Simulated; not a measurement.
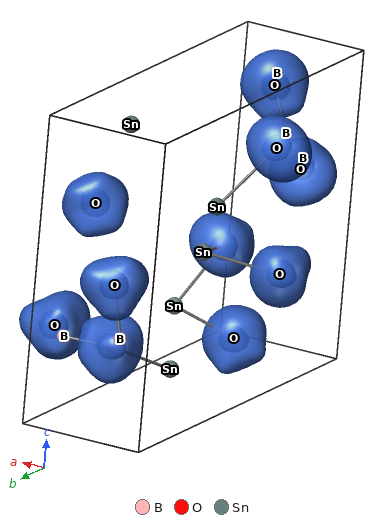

SnBO2. Isosurface of the electron localisation function at 0.7 (blue), seen at an oblique angle. Only the valence region is drawn (cores and ρ < 0.01 e/Å³ removed). Sticks mark near contacts.

Space group P1; a generated structure, not necessarily the stable one; computed without spin polarisation.

These are results of DFT PBE, scalar-relativistic, plane waves, PAW, not measurements.

Q: Where are the electrons localised?

A: The ELF exceeds this value in ten regions on O in which the atom's valence shell and bonds are merged, counted in one cell of 20 atoms. Any copies at cell faces, edges or corners count once.

Values along the shortest contacts:
B–O (1.34 Å): the ELF peaks at about 0.85 between the atoms. Sn–O (2.09 Å): the ELF peaks at about 0.85 in the valence shell of O, 0.6 Å from its nucleus, and is about 0.25 at the midpoint (no shared electron pair shows on this line).

Time and hardware: the PBE single point behind this (20 atoms in its input) took 1.8 min of wall time on 4 threads of Intel Xeon Platinum 8259CL (Skylake/Cascade Lake), with a peak memory of 1.7 GiB. The host was shared, so the time is rough. The program was a development build.
